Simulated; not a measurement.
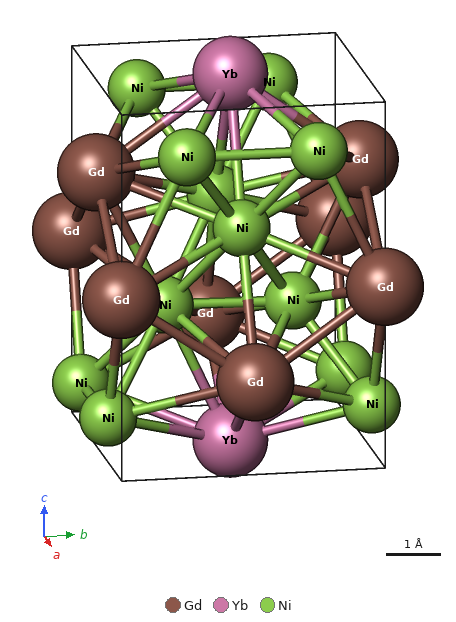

*The structure (ball-and-stick view of the cell of the calculation, seen slightly off an axis). An atom can appear more than once, as a periodic image.*

Near neighbours in the periodic cell (some may lie outside the picture): Gd has 2 Gd at 2.99 to 3.08 Å, 12 Ni at 2.84 to 2.99 Å and 2 Yb at 3.03 to 3.10 Å; Gd has 4 Gd at 2.99 to 3.08 Å and 12 Ni at 2.88 to 2.96 Å; Yb has 4 Gd at 3.03 to 3.10 Å and 12 Ni at 2.85 to 3.01 Å; Ni has 4 Gd at 2.84 to 2.99 Å, 6 Ni at 2.46 to 2.56 Å and 2 Yb at 2.85 to 3.01 Å; Ni has 5 Gd at 2.88 to 2.94 Å, 6 Ni at 2.42 to 2.57 Å and 1 Yb at 2.88 to 2.95 Å.

Run report: YbGd$_{3}$Ni$_{8}$, single-point calculation (part 1 of 2)

YbGd$_{3}$Ni$_{8}$ (12 atoms in the cell), computed with DFT PBEsol, scalar-relativistic, plane waves, PAW, spin-polarised.

It belongs to a series of runs on one base structure; here: search for the state of the open shells. Figures and captions count atoms from 1; the log counts them from 0 in places.

## Input
```yaml
crystal:
  lattice:
    - [0.0, -3.528425679, 3.528425679]
    - [0.0, 3.528425679, 3.528425679]
    - [-7.0568513579, 0.0, 0.0]
  atoms:
    - { symbol: Gd, position: [0.003643108, 0.5056548745, 0.2528356377], spin: 7.0 }
    - { symbol: Gd, position: [0.49791737, -0.0022939166, 0.7486940734], spin: 7.0 }
    - { symbol: Gd, position: [-0.0009980435, 0.9979613004, 0.4949901317], spin: 7.0 }
    - { symbol: Yb, position: [0.5006042576, 0.5064620918, 0.0004865543], spin: 1.0 }
    - { symbol: Ni, position: [-0.0018857334, 0.247153953, 0.8752671795] }
    - { symbol: Ni, position: [0.5007020567, 0.7431785086, 0.3725187747] }
    - { symbol: Ni, position: [0.0002139592, 0.7472042148, 0.8749823366] }
    - { symbol: Ni, position: [0.5012417636, 0.257570352, 0.3789708694] }
    - { symbol: Ni, position: [0.2487487596, 0.4979818779, 0.6267817119] }
    - { symbol: Ni, position: [0.7514938204, -0.0048252561, 0.127044078] }
    - { symbol: Ni, position: [0.7532351249, 0.5010169961, 0.6268587862] }
    - { symbol: Ni, position: [0.2492558494, -0.0119509645, 0.1274005139] }
basis:
  ecutwfc: 420
kpoints:
  mp_grid: { grid: [4, 4, 4], shift: [0.0, 0.0, 0.0] }
hamiltonian:
  xc: pbesol
scf:
  occupations: { method: gaussian, width: 0.05 }
output:
  forces: true
  stress: true
  eigenvalues: true
  populations: true
  hubbard: { sites: [{ species: Gd, l: f }, { species: Yb, l: f }] }
magnetization:
  spin_polarized: true
```

Run as:
```bash
dft run input.yaml --threads 8 --pin off --max-ram 14336MiB --backend cpu --events-out ev --progress --plain --runs-dir out
```

## What the program printed
```
Warning: where an SCF of this run starts from atoms to list the orders of its open shells, Yb (site 3, from 0) starts with 0.44 μB on its 4f shell and 0.44 μB on its 5d shell, in the place of the 1.00 μB that the deck gives it: its open shells can hold no more by Hund's first rule. To start from spheres of the given moment, type scf.initial_density.shell_occupations: []
Gd: projections on atomic orbitals take those of the free atom [Kr 4d10] 4f7 5s2 5p6 5d1 6s2, of charge +0.00 (hamiltonian.pseudopotentials.projection_atoms); the dataset's partial waves leave at most 2.5e-4 of an orbital's norm unspanned inside its sphere
Yb: projections on atomic orbitals take those of the free atom [Kr 4d10] 4f14 5s2 5p6 5d0 6s2, of charge +0.00 (hamiltonian.pseudopotentials.projection_atoms); the dataset's partial waves leave at most 1.5e-4 of an orbital's norm unspanned inside its sphere
Engine: dft, aarch64-unknown-linux-gnu
Pseudopotentials: kind: paw
Pseudopotential: Gd, paw, valence charge 18, recommended cutoff 420 eV (normal), Gd.paw
Pseudopotential: Yb, paw, valence charge 24, recommended cutoff 420 eV (normal), Yb.paw
Pseudopotential: Ni, paw, valence charge 18, recommended cutoff 420 eV (normal), Ni.paw
Functional definition: PBEsol
  exchange = pbesol_x
  correlation = pbesol_c
Crystal: 12 atoms, lattice volume = 175.713 Å³
Basis set: ecut = 420 eV, 3483 PW (Γ), exchange–correlation on 72×72×96 points (8 copies of the dense FFT grid, shifted against one another)
Bands: 147, of which v1, the nominal top of the filled ones, is band 111 counted from 1 (110 counted from 0)
Symmetry: 1 space group operations
Space group: P1 (ITA 1), of the structure as read, at distance tolerance 5.6e-5 Å
Magnetic group: BNS 1.1 (UNI 1), of the structure as read, at distance tolerance 5.6e-5 Å
k-points: 36 of 64 (time reversal used)
Non-local potential: Gd, projectors of the file, l = 0: 3, l = 1: 2, l = 2: 2, l = 3: 3
Non-local potential: Yb, projectors of the file, l = 0: 3, l = 1: 2, l = 2: 2, l = 3: 3
Non-local potential: Ni, projectors of the file, l = 0: 3, l = 1: 2, l = 2: 3, l = 3: 1
PAW form: soft (Blöchl's): semilocal exchange-correlation on the pseudo side does not see the compensation charge
PAW frozen core: Gd, regenerated for the run's functional, and the local potential with it (the file was generated under x = pbe(κ = 0.804, μ = 0.2195149727645171), c = pbe(β = 0.06672455060314922))
PAW frozen core: Yb, regenerated for the run's functional, and the local potential with it (the file was generated under x = pbe(κ = 0.804, μ = 0.2195149727645171), c = pbe(β = 0.06672455060314922))
PAW frozen core: Ni, regenerated for the run's functional, and the local potential with it (the file was generated under x = pbe(κ = 0.804, μ = 0.2195149727645171), c = pbe(β = 0.06672455060314922))
PAW one-centre angular grid: Gd, 590 points (default); XC on 64 Gauss nodes
PAW one-centre angular grid: Yb, 590 points (default); XC on 64 Gauss nodes
PAW one-centre angular grid: Ni, 590 points (default); XC on 64 Gauss nodes
Initial density: superposition of atomic densities (chi_scale 0.1, normalization cell, long waves kept (reshape's long-wave potential 0.05 eV rms))
Starting moments: Σ|m| = 22 μB on 4 of 12 sites
Initial wavefunctions: pseudopotential atomic-orbital guess
Functional: x = pbesol(κ = 0.804, μ = 0.12345679012345678), c = pbesol(β = 0.046)
SCF iter   1: F=—  HF=-87814.584851 eV  |F-HF|=—  |Δ(HF+E_count)|=         —  Δρ=1.23e-1 (↑1.23e-1 ↓1.00e-1)  dr2=7.68e1  dr2_m=7.50e-1  M=20.291 μB ∫|m|=21.577 μB  β_m=0.30  ethr=3.10e-3  ⟨swp⟩=4.4  Hψ=39606  notcnv=0  defer=274
Mixer restart at iter 1: flushing history
preconditioner: auto → Kerker (q_TF=auto, 2.837 Å⁻¹)  [metal: Δε(μ)=0.006 eV  Ē_g=8.270 eV  σ=0.050 eV  W_gap=0.06  n_scr=66 (ndim 8)  ℏωp=34.3 eV  f_vac=0.000  D(μ)=18.34/eV (n_scr^D=228)]
spin=Collinear: Kerker preconditioning applied to the charge; magnetization (m = ρ↑ − ρ↓) channel mixes plain (no charge-response kernel on spin).
SCF iter   2: F=—  HF=-87795.778289 eV  |F-HF|=—  |Δ(HF+E_count)|=    1.88e1  Δρ=3.05e-2 (↑3.05e-2 ↓2.54e-2)  dr2=8.21e0  dr2_m=2.15e-1  M=21.170 μB ∫|m|=21.222 μB  β_m=0.29  ethr=3.10e-3  ⟨swp⟩=5.0  Hψ=24319  notcnv=0  defer=1294
SCF iter   3: F=—  HF=-87798.465593 eV  |F-HF|=—  |Δ(HF+E_count)|=    2.69e0  Δρ=2.23e-2 (↑2.23e-2 ↓1.95e-2)  dr2=5.92e0  dr2_m=1.60e-1  M=21.174 μB ∫|m|=21.227 μB  β_m=0.64  ethr=3.10e-3  ⟨swp⟩=3.2  Hψ=16913  notcnv=0  defer=1323
SCF iter   4: F=—  HF=-87804.980775 eV  |F-HF|=—  |Δ(HF+E_count)|=    6.52e0  Δρ=3.28e-2 (↑2.82e-2 ↓3.28e-2)  dr2=6.53e0  dr2_m=7.99e-2  M=21.068 μB ∫|m|=21.157 μB  β_m=0.78  ethr=2.67e-3  ⟨swp⟩=3.0  Hψ=19983  notcnv=0  defer=1309
SCF iter   5: F=—  HF=-87805.639746 eV  |F-HF|=—  |Δ(HF+E_count)|=   6.59e-1  Δρ=1.10e-2 (↑1.10e-2 ↓1.10e-2)  dr2=9.78e-1  dr2_m=9.84e-3  M=20.963 μB ∫|m|=21.439 μB  β_m=0.70  ethr=2.67e-3  ⟨swp⟩=4.1  Hψ=20513  notcnv=0  defer=1429
SCF iter   6: F=—  HF=-87805.247020 eV  |F-HF|=—  |Δ(HF+E_count)|=   3.93e-1  Δρ=1.81e-2 (↑1.81e-2 ↓1.58e-2)  dr2=1.32e0  dr2_m=4.34e-3  M=20.910 μB ∫|m|=21.608 μB  β_m=0.56  ethr=4.40e-4  ⟨swp⟩=4.3  Hψ=27462  notcnv=0  defer=1447
SCF iter   7: F=—  HF=-87805.196862 eV  |F-HF|=—  |Δ(HF+E_count)|=   5.02e-2  Δρ=7.82e-3 (↑7.82e-3 ↓6.81e-3)  dr2=2.37e-1  dr2_m=1.72e-3  M=20.934 μB ∫|m|=21.565 μB  β_m=0.78  ethr=4.40e-4  ⟨swp⟩=3.0  Hψ=19841  notcnv=0  defer=1448
SCF iter   8: F=—  HF=-87805.254640 eV  |F-HF|=—  |Δ(HF+E_count)|=   5.78e-2  Δρ=3.08e-3 (↑3.08e-3 ↓2.26e-3)  dr2=4.34e-2  dr2_m=1.38e-3  M=20.938 μB ∫|m|=21.575 μB  β_m=0.65  ethr=1.07e-4  ⟨swp⟩=3.2  Hψ=20361  notcnv=0  defer=1449
SCF iter   9: F=—  HF=-87805.257644 eV  |F-HF|=—  |Δ(HF+E_count)|=   3.00e-3  Δρ=2.02e-3 (↑1.25e-3 ↓2.02e-3)  dr2=1.25e-2  dr2_m=7.66e-4  M=20.937 μB ∫|m|=21.577 μB  β_m=0.83  ethr=1.96e-5  ⟨swp⟩=2.6  Hψ=21662  notcnv=0  defer=1435
SCF iter  10: F=—  HF=-87805.266783 eV  |F-HF|=—  |Δ(HF+E_count)|=   9.14e-3  Δρ=1.30e-3 (↑1.24e-3 ↓1.30e-3)  dr2=9.04e-3  dr2_m=5.29e-5  M=20.929 μB ∫|m|=21.584 μB  β_m=0.90  ethr=5.63e-6  ⟨swp⟩=2.0  Hψ=17477  notcnv=0  defer=1435
SCF iter  11: F=—  HF=-87805.269866 eV  |F-HF|=—  |Δ(HF+E_count)|=   3.08e-3  Δρ=1.57e-3 (↑1.57e-3 ↓1.43e-3)  dr2=1.06e-2  dr2_m=3.25e-5  M=20.925 μB ∫|m|=21.596 μB  β_m=0.66  ethr=4.07e-6  ⟨swp⟩=2.0  Hψ=20990  notcnv=0  defer=1437
SCF iter  12: F=—  HF=-87805.268792 eV  |F-HF|=—  |Δ(HF+E_count)|=   1.07e-3  Δρ=3.21e-4 (↑3.21e-4 ↓2.71e-4)  dr2=6.02e-4  dr2_m=5.81e-6  M=20.925 μB ∫|m|=21.599 μB  β_m=0.67  ethr=4.07e-6  ⟨swp⟩=2.0  Hψ=18416  notcnv=0  defer=1435
SCF iter  13: F=—  HF=-87805.268688 eV  |F-HF|=—  |Δ(HF+E_count)|=   1.05e-4  Δρ=3.18e-4 (↑3.18e-4 ↓2.76e-4)  dr2=3.95e-4  dr2_m=1.64e-6  M=20.924 μB ∫|m|=21.604 μB  β_m=0.58  ethr=2.71e-7  ⟨swp⟩=2.0  Hψ=18692  notcnv=0  defer=1436
SCF iter  14: F=—  HF=-87805.268727 eV  |F-HF|=—  |Δ(HF+E_count)|=   3.90e-5  Δρ=6.51e-5 (↑6.51e-5 ↓5.08e-5)  dr2=2.16e-5  dr2_m=3.14e-7  M=20.924 μB ∫|m|=21.603 μB  β_m=0.62  ethr=1.78e-7  ⟨swp⟩=2.0  Hψ=16669  notcnv=0  defer=1435
SCF iter  15: F=—  HF=-87805.268731 eV  |F-HF|=—  |Δ(HF+E_count)|=   4.25e-6  Δρ=7.51e-5 (↑7.51e-5 ↓6.50e-5)  dr2=2.19e-5  dr2_m=1.15e-7  M=20.924 μB ∫|m|=21.602 μB  β_m=0.62  ethr=9.73e-9  ⟨swp⟩=2.9  Hψ=21125  notcnv=0  defer=1435
SCF iter  16: F=—  HF=-87805.268744 eV  |F-HF|=—  |Δ(HF+E_count)|=   1.32e-5  Δρ=5.64e-5 (↑5.64e-5 ↓4.86e-5)  dr2=1.43e-5  dr2_m=5.41e-8  M=20.924 μB ∫|m|=21.602 μB  β_m=0.56  ethr=9.73e-9  ⟨swp⟩=2.0  Hψ=16913  notcnv=0  defer=1435
SCF iter  17: F=—  HF=-87805.268751 eV  |F-HF|=—  |Δ(HF+E_count)|=   6.88e-6  Δρ=3.49e-5 (↑3.49e-5 ↓3.25e-5)  dr2=6.91e-6  dr2_m=3.25e-8  M=20.924 μB ∫|m|=21.602 μB  β_m=0.77  ethr=6.44e-9  ⟨swp⟩=2.8  Hψ=18146  notcnv=0  defer=1435
SCF iter  18: F=—  HF=-87805.268753 eV  |F-HF|=—  |Δ(HF+E_count)|=   2.39e-6  Δρ=1.12e-5 (↑1.12e-5 ↓9.16e-6)  dr2=9.74e-7  dr2_m=1.51e-8  M=20.924 μB ∫|m|=21.602 μB  β_m=0.62  ethr=3.11e-9  ⟨swp⟩=2.0  Hψ=17181  notcnv=0  defer=1435
SCF iter  19: F=—  HF=-87805.268753 eV  |F-HF|=—  |Δ(HF+E_count)|=   1.99e-7  Δρ=5.24e-6 (↑4.77e-6 ↓5.24e-6)  dr2=2.11e-7  dr2_m=8.78e-9  M=20.924 μB ∫|m|=21.602 μB  β_m=0.63  ethr=4.39e-10  ⟨swp⟩=2.8  Hψ=18802  notcnv=0  defer=1435
SCF iter  20: F=—  HF=-87805.268753 eV  |F-HF|=—  |Δ(HF+E_count)|=  6.11e-10  Δρ=8.19e-6 (↑8.19e-6 ↓6.29e-6)  dr2=2.26e-7  dr2_m=5.87e-9  M=20.924 μB ∫|m|=21.602 μB  β_m=0.59  ethr=9.49e-11  ⟨swp⟩=2.0  Hψ=18445  notcnv=0  defer=1435
SCF iter  21: F=—  HF=-87805.268753 eV  |F-HF|=—  |Δ(HF+E_count)|=   1.86e-8  Δρ=6.76e-6 (↑6.76e-6 ↓4.83e-6)  dr2=1.54e-7  dr2_m=3.09e-9  M=20.924 μB ∫|m|=21.602 μB  β_m=0.51  ethr=9.49e-11  ⟨swp⟩=2.0  Hψ=15346  notcnv=0  defer=1435
SCF iter  22: F=—  HF=-87805.268753 eV  |F-HF|=—  |Δ(HF+E_count)|=   1.76e-9  Δρ=3.08e-6 (↑2.73e-6 ↓3.08e-6)  dr2=4.68e-8  dr2_m=2.27e-10  M=20.924 μB ∫|m|=21.602 μB  β_m=0.44  ethr=6.94e-11  ⟨swp⟩=2.0  Hψ=15365  notcnv=0  defer=1435
SCF iter  23: F=-87805.268753 eV  HF=-87805.268753 eV  |F-HF|=2.83e-8  |Δ(HF+E_count)|=   1.24e-9  Δρ=2.55e-6 (↑2.55e-6 ↓2.34e-6)  dr2=3.12e-8  dr2_m=1.38e-10  M=20.924 μB ∫|m|=21.602 μB  ethr=2.11e-11  ⟨swp⟩=11.1  Hψ=56607  notcnv=0
SCF 1 converged in 23 iterations: F = -87805.268753 eV  dr2 = 3.12e-8
  greatest PAW one-centre occupation: 1.001 electrons in one spin orbital (limit 2), on the Ni atom at site 7 (counted from 0), in its partial waves of l = 1
```

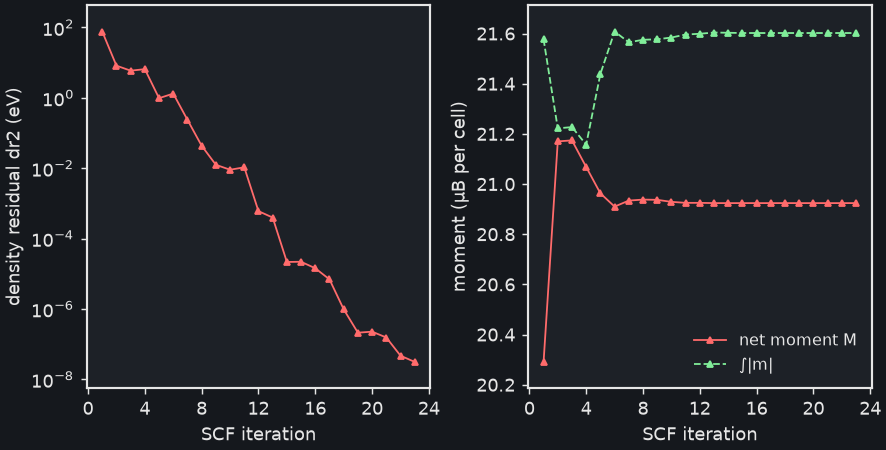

*Convergence of the self-consistent field: density residual dr2 and magnetic moment against the SCF iteration.*

The residual falls almost steadily, with no more than small rises. The net moment goes from 20.3 to 20.9 μB per cell.

```
SCF converged after 23 iterations
Magnetization: 20.9242 μB (121.4621 up, 100.5379 down)
Absolute magnetization: 21.6038 μB (∫|ρ↑−ρ↓|, with the PAW one-centre terms)
Spin contamination: 0.2665 ħ² per cell (⟨S²⟩ above its minimum at these occupations)
Per-site moments (μB) at R_I (Å): [(6.917781084791051, 1.1725347613824586), (6.933423209839807, 1.2018580074568748), (6.925428734353159, 1.186077123467524), (-0.013586325980971809, 1.1776161418905928), (-0.04026191805344689, 1.0246914068787178), (-0.036457392118672785, 0.9997302199281196), (-0.039005046427266064, 1.0182865153427465), (-0.036223364755772376, 0.9997302199281196), (-0.03862754471785268, 1.0175239052659852), (-0.036400680817185366, 1.0228054069833752), (-0.03975078869470071, 1.0182865153427465), (-0.03499613823179781, 1.015401974833643)]
Free energy (F): -87805.268753 eV
Harris-Foulkes:  -87805.268753 eV  (|F-HF|=2.83e-8)
Internal energy: -87805.257564 eV  (E = F + TS)
E sigma→0 (E₀):  -87805.263158 eV
Entropy (-TS):   -0.011189 eV (-0.932 meV/atom)
Fermi energy:    18.234382 eV
--- Per-component energies (eV) ---
  E_band       = -1797.737625
  E_kinetic    = 3866.633128
  E_local      = -39823.580441  (includes V_loc(G=0)·N_el)
  E_nonlocal   = 6507.494084
  E_hartree    = 16947.831097
  E_xc         = -1546.981404
  E_vxc        = -1853.522498  (∫ρ·V_xc dr)
  E_paw        = -39034.533443  (= ΣΔE_a)
  E_vpaw       = -4390.395250  (= ΣTr[D̂ρ^β])
  E_aug_tail   = 0.003802  (compensation charges beyond the density's cutoff)
  E_ewald      = -34726.815406
  E_core_change = 4.691017  (= ΣΔE_core)
  E_smearing   = -0.011189  (= −TS)
  E_closure    = -0.000000  (closes the sum)
  Σ components = -87805.268753   (vs F -87805.268753, Δ=0.00e0)
--- Forces (eV/Å), atoms counted from 1 ---
  atom   1  Gd     0.43461928    -0.22513556    -0.35481294
  atom   2  Gd    -0.26550619     0.07218272     0.13204169
  atom   3  Gd    -0.25739383     0.13537687     0.12635012
  atom   4  Yb     0.00587206    -0.32521511    -0.26608979
  atom   5  Ni    -0.03913500    -0.01290596     0.06197051
  atom   6  Ni    -0.21222561     0.19281298     0.23277316
  atom   7  Ni     0.02722245     0.01184199    -0.00926213
  atom   8  Ni     0.26285339    -0.34248821    -0.34364718
  atom   9  Ni    -0.02576490    -0.02564371     0.07939627
  atom  10  Ni     0.02145932     0.25851572     0.04945156
  atom  11  Ni     0.01010816     0.05146242    -0.11236234
  atom  12  Ni     0.03788861     0.20920166     0.40419283
  max |Σ_I F_I| component: 5.82e-6 eV/Å
--- Stress (GPa, compression-positive) ---
        0.418844      -0.066512      -0.010268
       -0.066513       0.156255       0.234358
       -0.010268       0.234358       0.101327
  P = ⅓ Tr σ = 0.2255 GPa (2.255 kbar)
--- Band table (eV; the first three rows and the last of 72) ---
```

Time and hardware: the PBEsol single point behind this (12 atoms in its input) took 1.8 min (wall time) on 8 threads of Arm Neoverse V2, with a peak memory of 2.2 GiB. The host was shared, so the time is rough. The program was a development build.
